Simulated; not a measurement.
Input of the run:

```
crystal:
  lattice:
    - [5.2714750422, 0.0, 0.0]
    - [-2.6357375211, 4.565231302, 0.0]
    - [0.0, 0.0, 6.4499810101]
  atoms:
    - { symbol: Ta, position: [0.0, 0.0, 0.2029970283] }
    - { symbol: Ta, position: [0.0, 0.0, 0.7970029717] }
    - { symbol: Bi, position: [0.3333333333, 0.6666666667, 0.0] }
    - { symbol: Bi, position: [0.6666666667, 0.3333333333, 0.0] }
    - { symbol: O, position: [0.0, 0.0, 0.5] }
basis:
  ecutwfc: 420
kpoints:
  mp_grid: { grid: [12, 12, 6] }
  band_path:
    path:
      - [[0.0, 0.0, 0.0], [0.5, 0.0, 0.0], [0.33333333, 0.33333333, 0.0], [0.0, 0.0, 0.0], [0.0, 0.0, 0.5], [0.5, 0.0, 0.5], [0.33333333, 0.33333333, 0.5], [0.0, 0.0, 0.5]]
      - [[0.5, 0.0, 0.5], [0.5, 0.0, 0.0]]
      - [[0.33333333, 0.33333333, 0.5], [0.33333333, 0.33333333, 0.0]]
    npoints: 14
hamiltonian:
  xc: pbe
scf:
  occupations: { method: gaussian, width: 0.1 }
  n_extra_bands: 12
output:
  forces: true
  stress: true
  eigenvalues: true
  populations: true
  dos: { projected: true, de: 0.02, nscf_kmesh: { grid: [15, 15, 8] } }
  bader: true
  write_density: true
  write_potential: true
  elf: true
  volumetric_format: npy
```

Run as:
```bash
dft run input.yaml --threads 1 --pin off --max-ram 2560MiB --backend cpu --events-out ev --progress --plain --runs-dir out
```

Predict the main features of the band structure. The path is Γ–M–K–Γ–A–L–H–A|L–M|H–K.

A metal: bands cross the Fermi level along this path. The last band that the electron count would fill rises to 0.19 eV above the Fermi level between H and K, leaving holes there, and the next band dips to 0.16 eV below it between K and Γ, holding electrons: an overlap of 0.35 eV. At Γ the nearest levels lie 0.42 eV below and 0.19 eV above the Fermi level.

The structure is an invented one, so it need not be a known or stable phase. Spin-orbit coupling is left out, which matters for Bi and Ta.

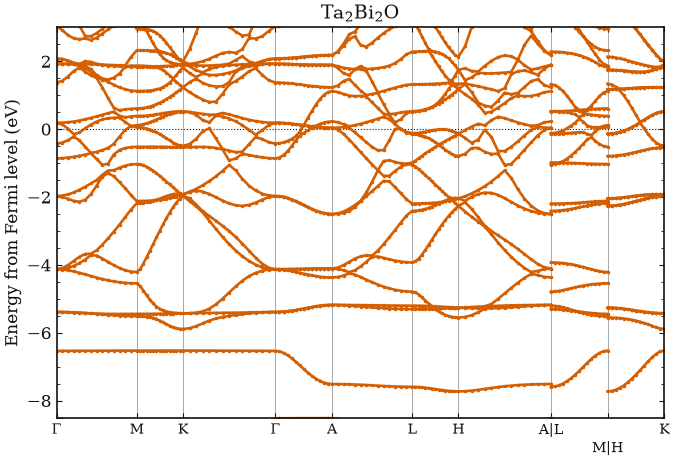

Band structure. Energies are counted from the Fermi level.

Run time: the PBE single point behind this (5 atoms in its input) needed 4.1 min of wall time on one thread of AMD EPYC (Zen 3), with a peak memory of 0.85 GiB. The host was shared, and the program was a development build.
